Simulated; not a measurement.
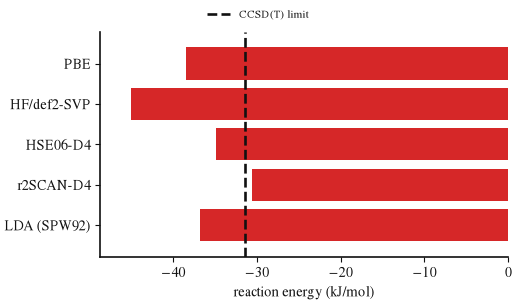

Electronic reaction energy of AlPH₄O ([AlH2][O]P) + H₂ ([H][H]) → PH₃ (P) + AlH₃O ([OH][AlH2]) (SMILES in brackets) at several levels (functionals in def2-TZVPP unless a basis is named), isolated molecules at PBE0-D4 triple-zeta geometries, minima by their frequencies, no zero-point or thermal terms. The line is frozen-core CCSD(T) at the basis limit (MP2 extrapolated from triple and quadruple zeta, plus CCSD(T) less MP2 in a smaller set). No dispersion term is added to PBE. The distance of HF/def2-SVP to the limit includes basis error.

**What do zero-point energy and temperature add?**

Zero-point change 14.0 kJ/mol; at 298.15 K and 1 bar the CCSD(T) limit plus thermal terms gives an enthalpy of reaction of −21.4 and a free energy of −25.1 kJ/mol (harmonic PBE0-D4 modes, ideal gas).

**Give the values.**

```csv
level,kJ/mol,less CCSD(T) limit
PBE,−38.5,−7.1
HF/def2-SVP,−45.1,−13.7
HSE06-D4,−34.9,−3.5
r2SCAN-D4,−30.6,0.8
LDA (SPW92),−36.8,−5.4
CCSD(T) limit,−31.4,0.0
```
